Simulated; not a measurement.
W wire along [111], 3 atoms a period, Ti in place of one W: transmission against energy.

Computed with an electronic-structure code: DFT PBE, plane waves, PAW; transmission of a junction in a wire. Run with cutoff 340 eV, 1×1×4 k-mesh, Fermi-Dirac occupations, smearing width 0.05 eV, defect Ti in place of one W. The program's warnings: cutoff below recommended and xc potential rough in thin density. Spin-orbit coupling is left out.

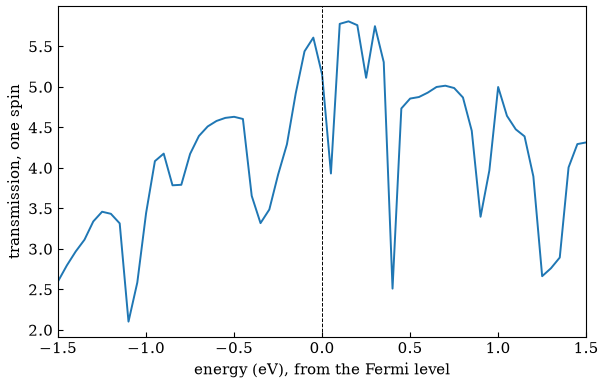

Transmission, one spin, plotted against energy.

Question: What does this show?

At the Fermi level the transmission is 5.15. Each channel passes at most one electron wave, so a value between whole numbers means that at least one channel is partly reflected.

Run time: 89 s on 8 threads of Arm Neoverse V2, shared host (SCF, transmission and DOS, PBE, TiW26, 27 atoms, k-mesh 1×1×4, cutoff 340 eV).

[Hosts, paths, dates, database ids (printed as entryN), source tags and the programs' standing remarks are cut or masked in the printed files.]
